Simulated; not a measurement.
# Layer-resolved density of states of In₂S₂ monolayer

The density of states of In₂S₂ monolayer, projected onto the atoms of each layer (PBE-D3(BJ), 12 × 12 k-points in the plane). Symbols along the top name the layers, the dashed line is the valence edge. The brightest or darkest 1 % of values share one colour.

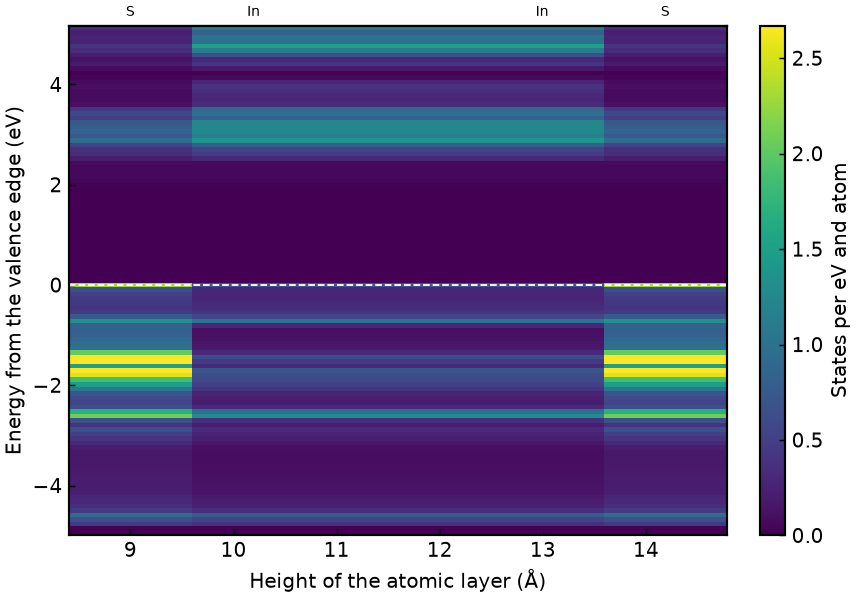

On this mesh of k-points the gap is 1.86 eV, and no layer has states in it. In the top 1 eV of the valence band the S layers at 9.0 and 14.2 Å have the most states per atom (0.81 per eV), in the lowest 1 eV of the conduction band the In layers at 10.2 and 13.0 Å (0.22). Only some of the empty bands were computed, so the map stops below the last of them and may lack states near its top. Spin–orbit coupling is left out. The sheet is a model: the run doesn't tell whether it can be made.

Run time: 7.5 s on 2 threads of Intel Xeon 6975P-C (Granite Rapids), shared host (SCF, bands and DOS, PBE-D3(BJ), InS, 4 atoms, k-mesh 12×12×1, cutoff 420 eV).
